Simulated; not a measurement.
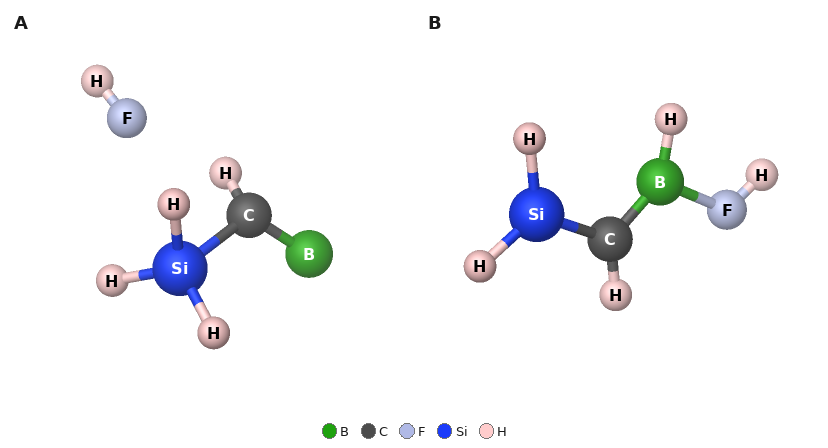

2 stationary structures of one formula. State: charge +1, singlet. Geometries: PBE0-D4/def2-TZVP. Electronic energies: RHF-CCSD(T) (frozen core)/def2-TZVPP, without zero-point energy. No frequency run is at hand to confirm each as a minimum. Each is one conformer, not always the lowest.

**Which is lowest in energy, and by how much?**

B is lowest; A lies 102.4 kcal/mol above it.

Give E(B) − E(A) in kcal/mol at these levels too: PBE-D4/def2-TZVPP; RHF-CCSD(T) (frozen core)/def2-TZVPP; PBE0-D4/def2-TZVPP; PBE0-D4/def2-TZVP; r2SCAN-D4/def2-TZVPP; B3LYP-D4/def2-TZVPP; ωB97M-V/def2-TZVPP.

```tsv
level	E(B) − E(A) (kcal/mol)
PBE-D4/def2-TZVPP	−109.1
RHF-CCSD(T) (frozen core)/def2-TZVPP	−102.4
PBE0-D4/def2-TZVPP	−116.9
PBE0-D4/def2-TZVP	−117.0
r2SCAN-D4/def2-TZVPP	−113.8
B3LYP-D4/def2-TZVPP	−113.0
ωB97M-V/def2-TZVPP	−118.1
```

Time and hardware: 14 timed runs behind this (inputs of 9 atoms) took 3.3 s to 2.2 min of wall time each (median 5.8 s), on 2 threads of Intel Xeon Platinum 8259CL. The hosts were shared with other jobs. The program was a development build.
